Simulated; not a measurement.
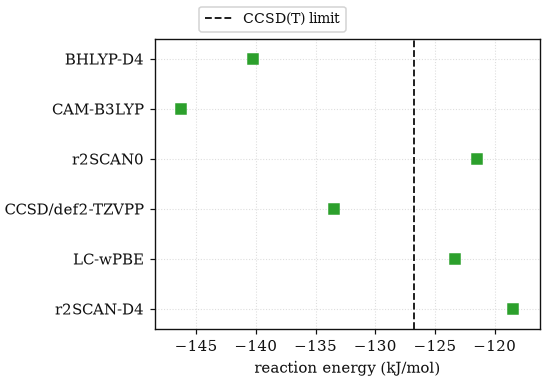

Electronic reaction energy of AlSi₂NH₈S (N[SiH2][AlH][SiH2]S) + CH₄O (CO) → CH₇AlOSSi (C[O][AlH][SiH2]S) + SiNH₅ (N[SiH3]) (SMILES in brackets) at several levels (functionals in def2-TZVPP unless a basis is named), isolated molecules at PBE0-D4 triple-zeta geometries, minima by their frequencies, no zero-point or thermal terms. The line is frozen-core CCSD(T) at the basis limit (MP2 extrapolated from triple and quadruple zeta, plus CCSD(T) less MP2 in a smaller set). No dispersion term is added to CAM-B3LYP, r2SCAN0 and LC-wPBE. The distance of CCSD/def2-TZVPP to the limit includes basis error.

### Which level comes closest to the line (CCSD(T) limit), and which misses most?

Closest LC-wPBE (−123.3 kJ/mol), against −126.8 kJ/mol; farthest CAM-B3LYP (−146.2 kJ/mol).

### What do zero-point energy and temperature add?

Zero-point change −6.0 kJ/mol; at 298.15 K and 1 bar the CCSD(T) limit plus thermal terms gives an enthalpy of reaction of −132.9 and a free energy of −137.7 kJ/mol (harmonic PBE0-D4 modes, ideal gas).

Caveats: one conformer of each flexible molecule.
